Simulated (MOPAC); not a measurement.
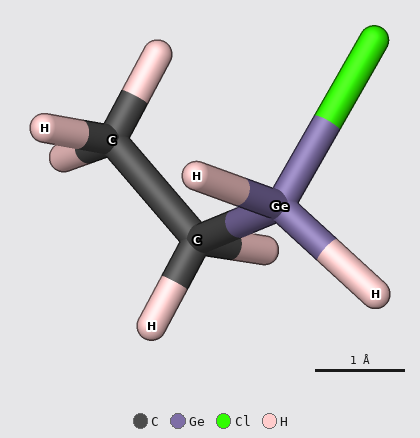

The structure (stick view, seen at a tilt). Sticks mark near contacts. Bond lengths as drawn: Cl–Ge 2.19 Å, C–C 1.51 Å, C–Ge 1.93 Å, C–H 1.10 Å and Ge–H 1.50 Å.

# C2H7ClGe (charge +1): single-point calculation

- system: C2H7ClGe, charge +1, multiplicity 2
- method: PM7-, unrestricted (MOPAC 23.2.5)

The geometry was optimised with PM7-.

Input file (mol.mop):
```
pm7- disp charge=1 1scf uhf threads=1 aux(precision=6)
energy of C2H7ClGe

C -0.487316 1 1.250096 1 0.192260 1
C -0.238955 1 -0.139051 1 0.738589 1
Ge 0.790075 1 -1.162599 1 -0.534605 1
Cl -0.496662 1 -1.223053 1 -2.306375 1
H 0.442973 1 1.797769 1 -0.002887 1
H -1.072501 1 1.853356 1 0.901047 1
H -1.058727 1 1.230598 1 -0.747650 1
H 0.304154 1 -0.111175 1 1.695843 1
H -1.186677 1 -0.669394 1 0.924782 1
H 2.031683 1 -0.451752 1 -0.987854 1
H 0.964303 1 -2.600431 1 -0.140843 1
```

Run on 1 thread of Arm Neoverse N1, 98 GiB of memory available, shared host.

Run as:
```bash
mopac mol.mop
```

What the program printed:
```
MOPAC v23.2.5
PM7- CALCULATION RESULTS

 *  PM7        - The PM7 Hamiltonian to be used
 *  UHF        - UNRESTRICTED HARTREE-FOCK CALCULATION
 *
 *
 *
 *                 CHARGE ON SYSTEM = +1
 *
 *
 *
 *  1SCF       - DO 1 SCF AND THEN STOP
 *  THREADS=1  - MULTI-THREADING NOT USED
 *  AUX        - OUTPUT AUXILIARY INFORMATION
 *  DISP       - PRINT DISPERSION AND HYDROGEN BOND ENERGIES
pm7- disp charge=1 1scf uhf threads=1 aux(precision=6)
 energy of C2H7ClGe

   ATOM   CHEMICAL          X               Y               Z
  NUMBER   SYMBOL      (ANGSTROMS)     (ANGSTROMS)     (ANGSTROMS)

     1       C         -0.48731600  *   1.25009600  *   0.19226000  *
     2       C         -0.23895500  *  -0.13905100  *   0.73858900  *
     3      Ge          0.79007500  *  -1.16259900  *  -0.53460500  *
     4      Cl         -0.49666200  *  -1.22305300  *  -2.30637500  *
     5       H          0.44297300  *   1.79776900  *  -0.00288700  *
     6       H         -1.07250100  *   1.85335600  *   0.90104700  *
     7       H         -1.05872700  *   1.23059800  *  -0.74765000  *
     8       H          0.30415400  *  -0.11117500  *   1.69584300  *
     9       H         -1.18667700  *  -0.66939400  *   0.92478200  *
    10       H          2.03168300  *  -0.45175200  *  -0.98785400  *
    11       H          0.96430300  *  -2.60043100  *  -0.14084300  *

          CARTESIAN COORDINATES

    NO.       ATOM           X           Y           Z

     1         C         -0.4873      1.2501      0.1923
     2         C         -0.2390     -0.1391      0.7386
     3        Ge          0.7901     -1.1626     -0.5346
     4        Cl         -0.4967     -1.2231     -2.3064
     5         H          0.4430      1.7978     -0.0029
     6         H         -1.0725      1.8534      0.9010
     7         H         -1.0587      1.2306     -0.7477
     8         H          0.3042     -0.1112      1.6958
     9         H         -1.1867     -0.6694      0.9248
    10         H          2.0317     -0.4518     -0.9879
    11         H          0.9643     -2.6004     -0.1408

           Empirical Formula: C2 H7 Ge Cl  =    11 atoms

      MOLECULAR POINT GROUP   :   C1

          UHF CALCULATION, NO. OF ALPHA ELECTRONS =   13
                           NO. OF BETA  ELECTRONS =   12

 -------------------------------------------------------------------------------
 pm7- disp charge=1 1scf uhf threads=1 aux(precision=6)
 energy of C2H7ClGe

     1SCF WAS SPECIFIED, SO BFGS WAS NOT USED
     SCF FIELD WAS ACHIEVED

                              PM7- CALCULATION

          FINAL HEAT OF FORMATION =        201.92315 KCAL/MOL =     844.84648 KJ/MOL

          TOTAL ENERGY            =     -15813.11332 KCAL/MOL = ELECTRONIC ENERGY + CORE-CORE REPULSION
          ENERGY OF ATOMS         =      16015.03648 KCAL/MOL
                              SUM =        201.92315 KCAL/MOL
          DISPERSION ENERGY       =          0.00000 KCAL/MOL
                              SUM =        201.92315 KCAL/MOL = FINAL HEAT OF FORMATION

          TOTAL ENERGY            =       -685.72149 EV
          ELECTRONIC ENERGY       =      -2155.01812 EV
          CORE-CORE REPULSION     =       1469.29663 EV
          COSMO AREA              =        131.62 SQUARE ANGSTROMS
          COSMO VOLUME            =        125.26 CUBIC ANGSTROMS

          IONIZATION POTENTIAL    =         15.468635 EV
          ALPHA SOMO LUMO (EV)    =        -15.580 -6.638
          BETA  SOMO LUMO (EV)    =        -15.469 -9.815
          NO. OF ALPHA ELECTRONS  =         13
          NO. OF BETA  ELECTRONS  =         12
          MOLECULAR WEIGHT        =        139.1203         POINT GROUP:  C1

          MOLECULAR DIMENSIONS (Angstroms)

            Atom       Atom       Distance
            H    11    H     6     5.00703
            H     8   Cl     4     3.95691
            H    10    H     9     3.36901

          SCF CALCULATIONS        =          1

          WALL-CLOCK TIME         =      0.039 SECONDS
          COMPUTATION TIME        =      0.038 SECONDS

   ATOM   CHEMICAL          X               Y               Z
  NUMBER   SYMBOL      (ANGSTROMS)     (ANGSTROMS)     (ANGSTROMS)

     1       C         -0.48731600  *   1.25009600  *   0.19226000  *
     2       C         -0.23895500  *  -0.13905100  *   0.73858900  *
     3      Ge          0.79007500  *  -1.16259900  *  -0.53460500  *
     4      Cl         -0.49666200  *  -1.22305300  *  -2.30637500  *
     5       H          0.44297300  *   1.79776900  *  -0.00288700  *
     6       H         -1.07250100  *   1.85335600  *   0.90104700  *
     7       H         -1.05872700  *   1.23059800  *  -0.74765000  *
     8       H          0.30415400  *  -0.11117500  *   1.69584300  *
     9       H         -1.18667700  *  -0.66939400  *   0.92478200  *
    10       H          2.03168300  *  -0.45175200  *  -0.98785400  *
    11       H          0.96430300  *  -2.60043100  *  -0.14084300  *

                             CARTESIAN COORDINATES

   1    C       -0.487316000     1.250096000     0.192260000
   2    C       -0.238955000    -0.139051000     0.738589000
   3   Ge        0.790075000    -1.162599000    -0.534605000
   4   Cl       -0.496662000    -1.223053000    -2.306375000
   5    H        0.442973000     1.797769000    -0.002887000
   6    H       -1.072501000     1.853356000     0.901047000
   7    H       -1.058727000     1.230598000    -0.747650000
   8    H        0.304154000    -0.111175000     1.695843000
   9    H       -1.186677000    -0.669394000     0.924782000
  10    H        2.031683000    -0.451752000    -0.987854000
  11    H        0.964303000    -2.600431000    -0.140843000

           Empirical Formula: C2 H7 Ge Cl  =    11 atoms

      MOLECULAR POINT GROUP   :   C1

          ALPHA EIGENVALUES
 -33.16207 -30.13304 -27.01087 -23.46343 -21.26989 -20.19390 -19.09841 -17.79943
 -17.33846 -16.88941 -16.77227 -15.80915 -15.58021  -6.63762  -5.54080  -3.50592
  -2.35838  -1.66510  -0.44182   0.26586   0.56337   0.66328   1.71842  64.32373
  64.33773  64.53558  65.02892  65.05371

           BETA EIGENVALUES
 -32.97003 -29.12682 -26.73508 -22.87446 -21.11514 -19.69031 -18.78252 -17.70554
 -17.17672 -16.73271 -15.53622 -15.46864  -9.81472  -6.53674  -4.75670  -3.31638
  -2.10513  -1.46472  -0.30682   0.36928   0.67372   0.70305   1.75758  64.41844
  64.47880  64.55607  65.17750  65.18529

              NET ATOMIC CHARGES AND DIPOLE CONTRIBUTIONS

  ATOM NO.   TYPE          CHARGE      No. of ELECS.   s-Pop       p-Pop       d-Pop
    1          C          -0.425946        4.4259     1.05826     3.36768
    2          C          -0.285010        4.2850     1.10538     3.17963
    3         Ge           0.428915        3.5711     1.15146     2.41962
    4         Cl          -0.074383        7.0744     1.99574     5.07373     0.00492
    5          H           0.192375        0.8076     0.80763
    6          H           0.235399        0.7646     0.76460
    7          H           0.194235        0.8058     0.80577
    8          H           0.214117        0.7859     0.78588
    9          H           0.216972        0.7830     0.78303
   10          H           0.144653        0.8553     0.85535
   11          H           0.158675        0.8413     0.84133
 DIPOLE           X         Y         Z       TOTAL
 POINT-CHG.     1.475     1.385     4.271     4.726
 HYBRID        -0.433     0.159     0.049     0.464
 SUM            1.042     1.544     4.320     4.704

          ATOMIC ORBITAL ELECTRON POPULATIONS

     Atom    s        px        py        pz      x^2-y^2     xz        z^2       yz        xy
    1  C   1.05826   1.19505   0.99968   1.17296
    2  C   1.10538   1.11616   1.03528   1.02819
    3 Ge   1.15146   0.81064   0.94662   0.66236
    4 Cl   1.99574   1.68133   1.91770   1.47470   0.00050   0.00263   0.00122   0.00050   0.00007
    5  H   0.80763
    6  H   0.76460
    7  H   0.80577
    8  H   0.78588
    9  H   0.78303
   10  H   0.85535
   11  H   0.84133

                    (SZ)    =    0.500000
                    (S**2)  =    0.759557

          ATOMIC ORBITAL SPIN POPULATIONS

    Atom   Total    s     px     py     pz   x^2-y^2  xz     z^2    yz     xy
         Atomic
    1  C  0.0435 -0.003  0.019  0.010  0.018
    2  C  0.4814  0.013  0.141  0.108  0.220
    3 Ge  0.0763 -0.024  0.039  0.031  0.030
    4 Cl  0.2197  0.001  0.070  0.067  0.082 -0.000 -0.000 -0.000  0.000  0.000
    5  H  0.0106  0.011
    6  H  0.0587  0.059
    7  H  0.0080  0.008
    8  H  0.0064  0.006
    9  H  0.0075  0.007
   10  H  0.0301  0.030
   11  H  0.0578  0.058

 *                    *
 * JOB ENDED NORMALLY *
 *                    *

 TOTAL JOB TIME:             0.05 SECONDS

 == MOPAC DONE ==
```

Results in brief:

- outcome: converged
- total energy: −25.199800 hartree
- dispersion energy: 0.000000 hartree
- heat of formation: 201.92 kcal/mol
- basis functions: 28
- ⟨S²⟩: 0.760
- peak memory: 0.072 GiB

Remarks:

MOPAC's energies along a path are heats of formation.
